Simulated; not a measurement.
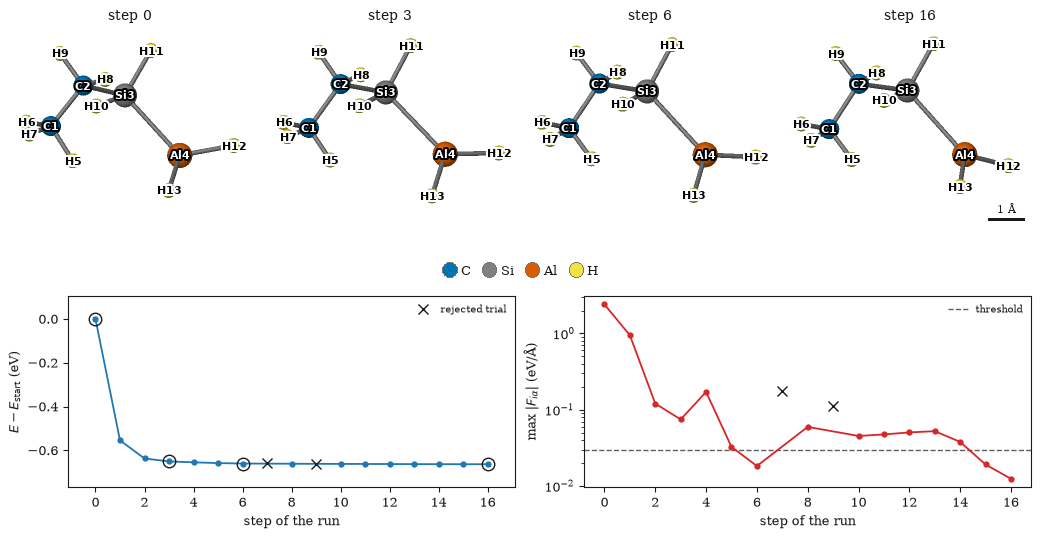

Frames of a relaxation of C2H9AlSi (coarse preliminary run), marked on the history of the run. Style: ball-and-stick. Shown at a tilt.

The start comes from a force field.

Method: RKS PBE-D4/def2-SVP.

The input:
```yaml
crystal:
  periodic: [false, false, false]
  atoms:
    - {symbol: C, position_ang: [-1.012000, 0.021900, 1.379800]}
    - {symbol: C, position_ang: [-0.026500, -0.879500, 0.772600]}
    - {symbol: Si, position_ang: [1.189000, 0.057400, -0.287400]}
    - {symbol: Al, position_ang: [0.253300, 0.965400, -2.197000]}
    - {symbol: H, position_ang: [-1.632700, 0.563700, 0.544400]}
    - {symbol: H, position_ang: [-1.769600, -0.496300, 1.995000]}
    - {symbol: H, position_ang: [-0.540800, 0.834900, 2.008200]}
    - {symbol: H, position_ang: [-0.488500, -1.621100, 0.135500]}
    - {symbol: H, position_ang: [0.523000, -1.376200, 1.635500]}
    - {symbol: H, position_ang: [1.822100, 1.140300, 0.544500]}
    - {symbol: H, position_ang: [2.269100, -0.870600, -0.682000]}
    - {symbol: H, position_ang: [0.899700, 0.683400, -3.583800]}
    - {symbol: H, position_ang: [-1.465600, 0.941800, -2.250600]}
basis:
  gaussian: {orbitals: def2-SVP}
hamiltonian: {xc: pbe, dispersion: d4}
relax: {f_tol: 0.03, max_steps: 200}
```

Command:
```bash
dft run in.yaml --threads 4 --pin off --events-out ev --progress --plain --max-ram 10444MiB
```

### Describe the path.

Over 14 accepted moves (16 points after the start) the energy falls by 0.663 eV. The largest force component goes from 2.4 to 0.012 eV/Å. The line search rejected the trial steps at points 7, 9 of the run, counted from 0. The forces were under the threshold at step 6 (counted from 0), but the run went on from there. The largest move after the best rigid fit is that of H12, 0.83 Å. By element the largest moves are H 0.83 Å, Al 0.24 Å, Si 0.17 Å, C 0.14 Å. Some distances before and after: Si3–Al4 2.312 → 2.465 Å, Al4–H13 1.720 → 1.609 Å, C1–C2 1.467 → 1.534 Å, C1–H5 1.173 → 1.111 Å. Bond angles that change, for instance: Si3–Al4–H13 115.1° → 121.0°, H12–Al4–H13 112.6° → 117.8°, H8–C2–H9 110.7° → 105.9°. From step 0 to 3: H12 moves most (0.30 Å), energy −0.650 eV. From step 3 to 6: H12 moves most (0.23 Å), energy −0.010 eV. From step 6 to 16: H atoms move most (0.39 Å), energy −0.003 eV.

| step | E − E(0), eV | largest force component, eV/Å | note |
| --- | --- | --- | --- |
| 0 | 0.0000 | 2.4035 |  |
| 1 | -0.5541 | 0.9483 |  |
| 2 | -0.6370 | 0.1203 |  |
| 3 | -0.6504 | 0.0747 |  |
| 4 | -0.6545 | 0.1713 |  |
| 5 | -0.6580 | 0.0326 |  |
| 6 | -0.6601 | 0.0183 |  |
| 7 | -0.6589 | 0.1743 | rejected |
| 8 | -0.6610 | 0.0596 |  |
| 9 | -0.6606 | 0.1123 | rejected |
| 10 | -0.6617 | 0.0453 |  |
| 11 | -0.6620 | 0.0474 |  |
| 12 | -0.6623 | 0.0504 |  |
| 13 | -0.6627 | 0.0524 |  |
| 14 | -0.6629 | 0.0379 |  |
| 15 | -0.6631 | 0.0191 |  |
| 16 | -0.6632 | 0.0124 |  |

Run time: the run behind this (13 atoms in its input) took 22 s of wall time on 4 threads of Arm Neoverse V1. The host was shared, and the program was a development build.
